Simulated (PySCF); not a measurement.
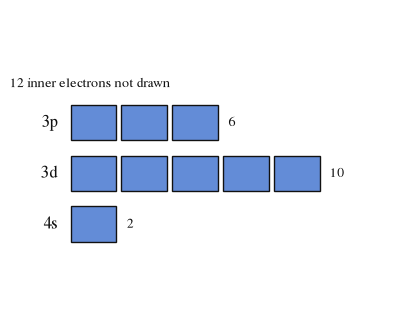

*The outer shells of the nominal configuration: a box for each of the 2l + 1 orbitals, shaded by the share of the shell that is filled, with the electron count at the right.*

# Atomic calculation for Cu⁻

System: Cu⁻, configuration 1s2 2s2 2p6 3s2 3p6 3d10 4s2, multiplicity 1.
Method: unrestricted PBE0, def2-QZVPPD, non-relativistic, point nucleus (PySCF).

The input:
```python
from pyscf import gto, scf, dft, mp, cc
import basis_set_exchange as bse
mol = gto.M(atom="Cu 0 0 0", charge=-1, spin=0, symmetry="D2h",
            basis=gto.basis.parse(bse.get_basis("def2-QZVPPD", elements=["Cu"], fmt="nwchem")))
mf = dft.UKS(mol, xc="PBE0")
mf.irrep_nelec = {'Ag': (6, 6), 'B1g': (1, 1), 'B2g': (1, 1), 'B3g': (1, 1), 'B1u': (2, 2), 'B2u': (2, 2), 'B3u': (2, 2)}
mf.kernel()
```

The script is an equivalent of what the driver set up; the driver started from orbitals of its own, so the log can be shorter than this script's would be, and it computed the properties (radii, ⟨L²⟩, response) afterwards. It held the occupations shell by shell, which the script's counts by irreducible representation don't always enforce.

Hardware: 1 CPU thread, shared host.

Output (extracts):
```
damping factor = 0
level_shift factor = 0
DIIS = <class 'pyscf.scf.diis.CDIIS'>
diis_start_cycle = 1
diis_space = 10
diis_damp = 0
SCF conv_tol = 1e-09
SCF conv_tol_grad = None
number electrons alpha = 15  beta = 15
XC functionals = PBE0
    C. Adamo and V. Barone.,  J. Chem. Phys. 110, 6158 (1999)
    M. Ernzerhof and G. E. Scuseria.,  J. Chem. Phys. 110, 5029 (1999)
cycle= 1 E= -1640.29696629601  delta_E= 0.000811  |g|= 0.382  |ddm|= 0.417
cycle= 2 E= -1640.16838043518  delta_E= 0.129  |g|= 0.966  |ddm|= 0.509
cycle= 3 E= -1640.32118985749  delta_E= -0.153  |g|= 0.0148  |ddm|= 0.305
cycle= 4 E= -1640.32124634211  delta_E= -5.65e-05  |g|= 0.0132  |ddm|= 0.0277
cycle= 5 E= -1640.32128142314  delta_E= -3.51e-05  |g|= 0.000155  |ddm|= 0.0101
cycle= 6 E= -1640.32128142837  delta_E= -5.23e-09  |g|= 8.38e-06  |ddm|= 0.000597
cycle= 7 E= -1640.32128142841  delta_E= -4.02e-11  |g|= 8.56e-07  |ddm|= 8.34e-05
converged SCF energy = -1640.32128142841  <S^2> = -2.4868996e-14  2S+1 = 1
```

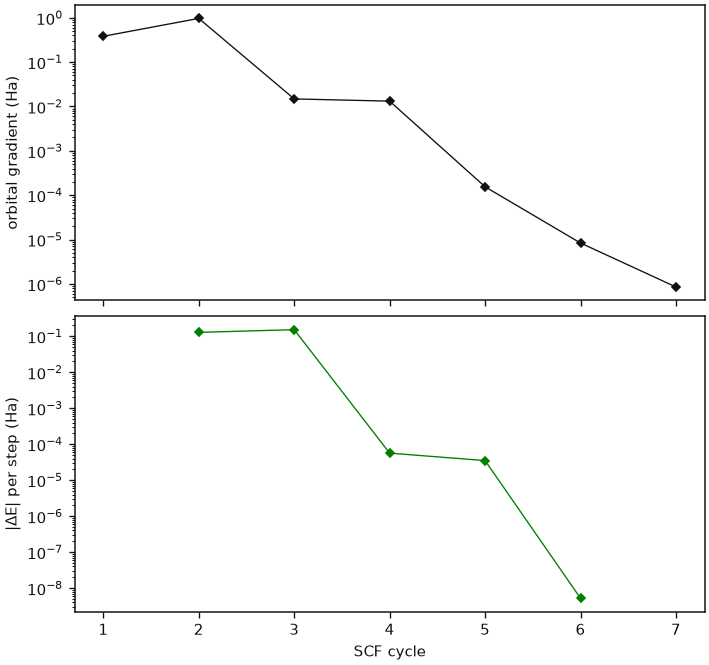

*Convergence: orbital gradient and change of the energy from step to step (the smallest changes aren't drawn) against the SCF cycle.*

The residual comes down, with one marked jump up, by a factor of about 3, at step 2. It goes from 0.38 to 8.6×10⁻⁷ in 7 steps.

Summary:

- outcome: converged; a filled orbital lies above zero
- total energy: −1640.3213 hartree
- kinetic energy: 1637.7653 hartree
- SCF iterations: 7
- CPU time: 2.5 s (integrals apart)

Remarks:

The highest filled orbital (4s, 0.665 eV) lies above zero. That is common for anions, where the functional's self-interaction leaves the outer electrons unbound; only the finite basis holds them, so such levels depend on it.
